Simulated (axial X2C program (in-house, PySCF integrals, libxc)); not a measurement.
Relativistic diatomic calculation for BrCr⁻

- system: BrCr⁻, single determinant with Ω = 3.
- method: PBE0, two-component X2C with atomic mean-field Coulomb and Gaunt terms, Br dyall-acv3z, Cr dyall-acv3z (cores contracted) (axial X2C program (in-house, PySCF integrals, libxc))

## Input
```
{"zs": [35, 24], "q": -1, "bas": ["dyall-acv3z", "dyall-acv3z"], "levels": ["PBE0", "HF", "BHandHLYP"], "cc": true, "r0": 2.36, "thr": -2.0, "nmax": 90, "npts": 10, "nst": 2, "ntry": 6}
```

The line is the task of a batch: nuclear charges, charge, bases, the levels to run, a first guess of the distance and further settings. This report covers PBE0 with spin-orbit coupling. The log is that of the reference distance 2.556 Å, started from orbitals converged before.

Hardware: 1 thread of Arm Neoverse V1, 24 GiB of memory available, shared host.

Launched within a batch (the task file carries these settings):
```bash
python <driver script> task.json out
```

## The program's output
```
two-component X2C + atomic mean field  PBE0
basis functions 242  fitting functions 1316  grid points 5802
iter        total energy     max residual
   1      -3655.619865145     2.15e-05
   2      -3655.619865146     8.50e-06
converged
one-electron -5427.79747506  Coulomb 1741.38176122  exact exchange -34.83621166  xc functional -107.02181758  nuclear repulsion 173.90800359  atomic mean-field constant -1.25412566
```

## The points of the curve

| R (Å) | E (hartree) | dipole (D; origin at the first atom, positive when the second is positive) | highest filled (eV) | lowest empty (eV) |
| --- | --- | --- | --- | --- |
| 2.403 | −3655.618068 | −8.98 | 0.43 | 1.79 |
| 2.479 | −3655.619582 | −8.64 | 0.36 | 1.79 |
| 2.556 | −3655.619865 | −8.31 | 0.28 | 1.80 |
| 2.646 | −3655.619118 | −7.93 | 0.18 | 1.80 |
| 2.735 | −3655.617608 | −7.58 | 0.08 | 1.80 |

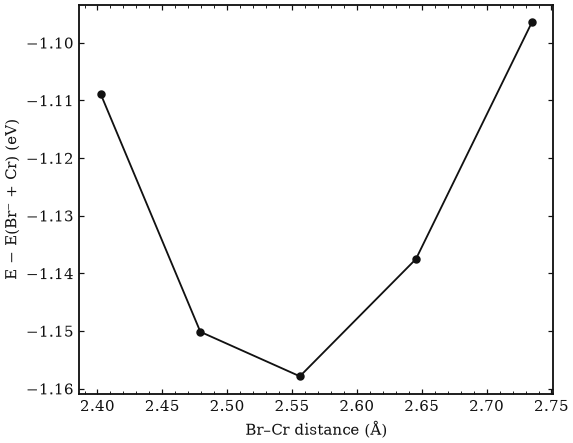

**Figure 1.** Energy at 5 bond lengths, for one set of occupations held fixed; the line joins the points. A polynomial of degree 3 through 5 points gives rₑ = 2.539 Å, ωₑ = 193.8 cm⁻¹ and Bₑ = 0.08350 cm⁻¹. The minimum lies 1.16 eV below Br⁻ + Cr, each computed as one determinant at the same level.

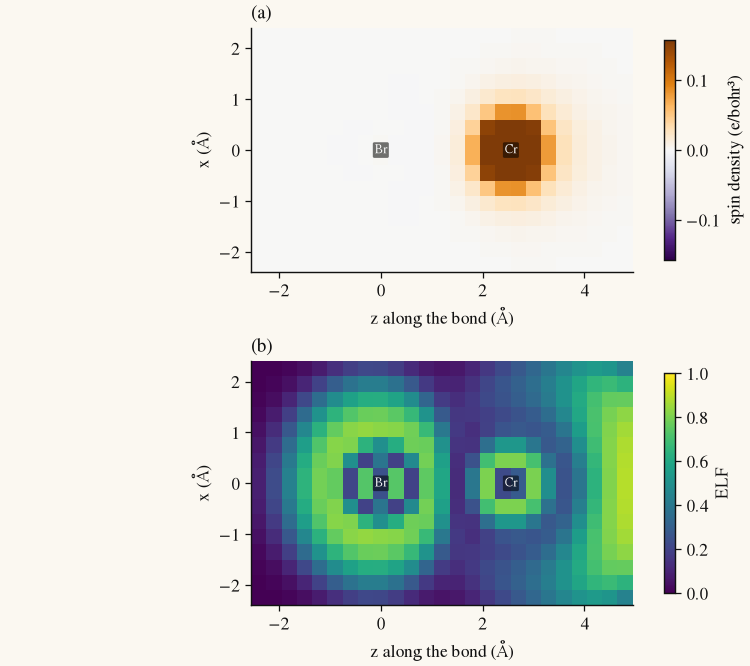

**Figure 2.** (a) spin density; (b) electron localisation function, in a plane that holds the axis, at 2.56 Å, on points 0.3 Å apart (one half computed, the other mirrored); the structure near the nuclei is finer than these points.

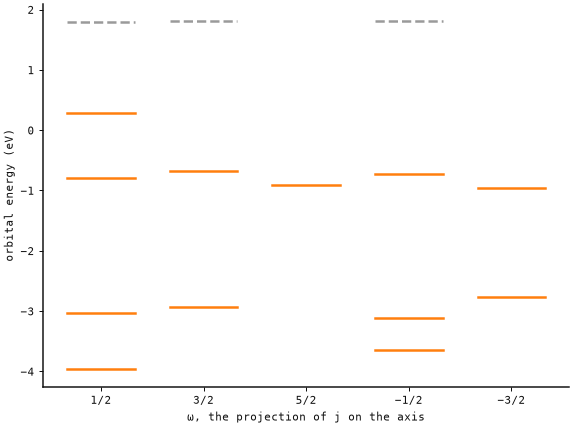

**Figure 3.** Orbital energies near the frontier at 2.56 Å, filled (solid) and empty (dashed). The highest filled spinor (1/2; 35 % Cr s, 28 % Cr p) lies at 0.28 eV, the lowest empty one (1/2; 93 % Cr p, 5 % Cr s) at 1.80 eV. A filled level above zero is held only by the finite basis .

## Key numbers

- outcome: converged; a filled level lies above zero
- bond length rₑ: 2.539 Å
- ωₑ: 193.8 cm⁻¹
- energy at the minimum: −3655.61989 hartree
- depth below the fragments: 1.16 eV
- wall time: 15 s
- peak memory: 0.98 GiB

## Remarks

The highest filled level (PBE0, up to 0.43 eV) lies above zero. That is common for anions, where the functional's self-interaction leaves the outer electrons unbound; only the finite basis holds them, so such levels depend on it. Caveats: 5 of the 10 points asked for were kept.
